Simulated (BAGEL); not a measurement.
# BH (SMILES [BH]): a chain of runs

Wanted: the energy (HF/6-311+G**), then a single-point energy (NEVPT2(2,2)/6-311+G**) of BH. 

The results are computed with BAGEL 1.2.2.

8 further runs of the same task are left out: 4 that didn't finish, 4 set aside as unsound or not needed.

## Step 1: The system as given

The species is BH (2 atoms), meant as a singlet with charge 0. As SMILES, `[BH]`. The B1–H2 distance was set to 1.171 Å, away from the relaxed value.

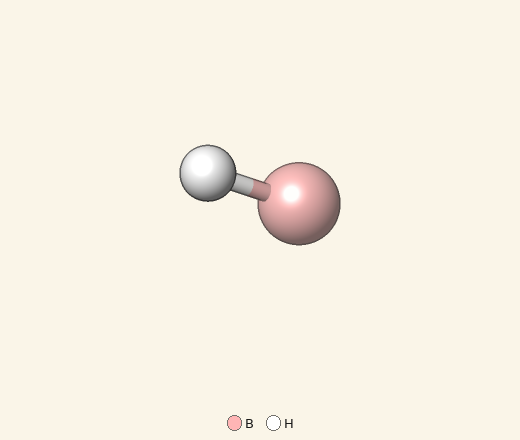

Viewed from a chosen angle; boron pink, hydrogen white.

## Step 2: A single-point energy at HF/6-311+G(d,p) (density fitting with tzvpp-jkfit) (run 1)

job.json

```json
{ "bagel" : [

{
  "title" : "molecule",
  "basis" : "6-311+gss.json",
  "df_basis" : "tzvpp-jkfit",
  "geometry" : [
    { "atom" : "B", "xyz" : [     0.00000000,     0.00000000,     0.11640713 ] },
    { "atom" : "H", "xyz" : [     0.00000000,     0.00000000,     2.32889848 ] }
  ]
},

{
  "title" : "hf"
},

{
  "title" : "print",
  "file" : "orbitals.molden",
  "orbitals" : "true"
}

]}
```

The basis set 6-311+G** is read from a file made from the Basis Set Exchange's data (not shown).

The run is started by

```console
$ BAGEL_NUM_THREADS=1 BAGEL job.json > job.out
```

The log of the run:

```text
* using 1 threads per process

  ===============================================================
  ===============================================================

  *** Geometry ***

  { "atom" : "B", "xyz" : [      0.000000,      0.000000,      0.116407 ] },
  { "atom" : "H", "xyz" : [      0.000000,      0.000000,      2.328898 ] },

  Number of auxiliary basis functions:       93

  Since a DF basis is specified, we compute 2- and 3-index integrals:
    o Being stored without compression. Storage requirement is 0.001 GB

  Number of basis functions:       28
  Number of electrons      :        6

    * METHOD: MOLECULE                             0.01

  *** RHF ***

  === Nuclear Repulsion ===
     2.2598958409

      * DIIS with orbital gradients will be used.

  === RHF iteration (6-311+gss.json) ===
      0        -25.10724232          0.01691522           0.00
      1        -25.12462929          0.00432396           0.00
      2        -25.12683154          0.00097531           0.00
      3        -25.12699099          0.00018154           0.00
      4        -25.12699873          0.00001924           0.00
      5        -25.12699883          0.00000303           0.00
      6        -25.12699883          0.00000035           0.00
      7        -25.12699883          0.00000006           0.00
      8        -25.12699883          0.00000001           0.00
    * SCF iteration converged.

    * Permanent dipole moment:
           (   -0.000000,    -0.000000,    -0.768075) a.u.

    * METHOD: HF                                   0.02

    * METHOD: PRINT                                0.00

  ===============================================================
```

Run time: 0.32 s. Hardware: 1 thread of Intel Xeon 6975P-C (Granite Rapids), shared host; peak memory 0.15 GiB.

## Step 3: A single-point energy at NEVPT2(2,2)/6-311+G(d,p) (density fitting with tzvpp-jkfit, 2 states averaged) (run 2)

input.json

```json
{ "bagel": [

{
  "title": "molecule",
  "basis": "6-311+gss.json",
  "df_basis": "tzvpp-jkfit",
  "angstrom": false,
  "geometry": [
    { "atom": "B", "xyz": [  0.00000000,  0.00000000,  0.11640713 ] },
    { "atom": "H", "xyz": [  0.00000000,  0.00000000,  2.32889848 ] }
  ]
},
{
  "title": "hf"
},
{
  "title": "nevpt2",
  "nstate": 2,
  "nact": 2,
  "nclosed": 2,
  "active": [2, 15],
  "maxiter": 200,
  "natocc": true,
  "ncore": 1
}

]}
```

The basis set 6-311+G** is read from a file made from the Basis Set Exchange's data (not shown).

The run is started by

```console
$ BAGEL_NUM_THREADS=1 BAGEL input.json > input.out
```

The log of the run:

```text
* using 1 threads per process

  ===============================================================
  ===============================================================

  *** Geometry ***

  { "atom" : "B", "xyz" : [      0.000000,      0.000000,      0.116407 ] },
  { "atom" : "H", "xyz" : [      0.000000,      0.000000,      2.328898 ] },

  Number of auxiliary basis functions:       93

  Since a DF basis is specified, we compute 2- and 3-index integrals:
    o Being stored without compression. Storage requirement is 0.001 GB

  Number of basis functions:       28
  Number of electrons      :        6

    * METHOD: MOLECULE                             0.02

  *** RHF ***

  === Nuclear Repulsion ===
     2.2598958409

      * DIIS with orbital gradients will be used.

  === RHF iteration (6-311+gss.json) ===
      0        -25.10724232          0.01691522           0.00
      1        -25.12462929          0.00432396           0.00
      2        -25.12683154          0.00097531           0.00
      3        -25.12699099          0.00018154           0.00
      4        -25.12699873          0.00001924           0.00
      5        -25.12699883          0.00000303           0.00
      6        -25.12699883          0.00000035           0.00
      7        -25.12699883          0.00000006           0.00
      8        -25.12699883          0.00000001           0.00
    * SCF iteration converged.

    * Permanent dipole moment:
           (   -0.000000,    -0.000000,    -0.768075) a.u.

    * METHOD: HF                                   0.02

    * freezing 1 orbital
  ---------------------------
      CASSCF calculation
  ---------------------------

    ==== Active orbitals : =====
         Orbital 2
         Orbital 15
    ============================

    * nstate   :      2
    * nclosed  :      2
    * nact     :      2
    * nvirt    :     24
  === CASSCF iteration (6-311+gss.json) ===

    * Using the second-order algorithm

      0  0       -25.13023816     1.39e-02      0.00
      0  1       -24.06747386     0.00e+00      0.00

      1  0       -25.12990147     1.55e-02      0.00
      1  1       -24.13155358     0.00e+00      0.00

      2  0       -25.13013919     2.11e-02      0.00
      2  1       -24.22665673     0.00e+00      0.00

      3  0       -25.12846762     1.99e-02      0.00
      3  1       -24.43583950     0.00e+00      0.00

      4  0       -25.12746573     1.52e-02      0.00
      4  1       -24.51762698     0.00e+00      0.00

      5  0       -25.12247202     1.56e-02      0.00
      5  1       -24.63216704     0.00e+00      0.00

      6  0       -25.10603541     2.43e-02      0.00
      6  1       -24.88270396     0.00e+00      0.00

      7  0       -25.11893573     1.62e-03      0.00
      7  1       -24.90655115     0.00e+00      0.00

      8  0       -25.11920358     2.47e-04      0.00
      8  1       -24.90698936     0.00e+00      0.00

      9  0       -25.11927399     5.10e-05      0.00
      9  1       -24.90694288     0.00e+00      0.00

     10  0       -25.11928429     1.04e-05      0.00
     10  1       -24.90693356     0.00e+00      0.00

     11  0       -25.11928620     2.10e-06      0.00
     11  1       -24.90693169     0.00e+00      0.00

     12  0       -25.11928658     4.23e-07      0.00
     12  1       -24.90693132     0.00e+00      0.00

     13  0       -25.11928665     8.53e-08      0.00
     13  1       -24.90693124     0.00e+00      0.00

     14  0       -25.11928667     1.72e-08      0.00
     14  1       -24.90693123     0.00e+00      0.00

     15  0       -25.11928667     3.50e-09      0.00
     15  1       -24.90693122     0.00e+00      0.00

    * Second-order optimization converged. *

     guess   0:   closed 1.                   open ..
     guess   1:   closed ..                   open 11

  === FCI iteration ===

      0  0       -25.11927357     1.52e-03      0.00
      0  1       -24.90693120     5.71e-05      0.00

      1  0 *     -25.11928667     8.26e-16      0.00
      1  1 *     -24.90693122     4.36e-16      0.00

     * ci vector, state   0, <S^2> = 0.0000
       2.     0.9985603711

     * ci vector, state   1, <S^2> = 0.0000
       ba     0.7060953543
       ab     0.7060953543
       2.    -0.0534663294

  === DF-NEVPT2 calculation ===

    * 3-index integral transformation done
    * assembly done

      NEVPT2 state 0 correlation energy:   -0.0664304533      0.00

          (+0)     -0.0204810836
          (+0)'    -0.0031205488
          (+1)     -0.0009073580
          (+1)'    -0.0004165965
          (+2)     -0.0000977204
          (-1)     -0.0186118568
          (-1)'    -0.0050648893
          (-2)     -0.0177304000

      NEVPT2 state 0 total energy:        -25.1857171255

    * METHOD: NEVPT2                               0.06

  ===============================================================
```

Wall time 0.44 s (1 thread of Intel Xeon 6975P-C (Granite Rapids), shared host); peak memory 0.15 GiB.

## Step 4: Results

| quantity | value |
| --- | --- |
| run 1, HF/6-311+G**: total energy | -25.12700 Eh |
| run 1, HF/6-311+G**: dipole moment | 1.95 D |
| run 1, HF/6-311+G**: HOMO energy | -9.41 eV |
| run 1, HF/6-311+G**: LUMO energy | 0.86 eV |
| run 1, HF/6-311+G**: HOMO–LUMO gap | 10.27 eV |
| run 2, NEVPT2(2,2)/6-311+G**: energy of root 0 | -25.18572 Eh |
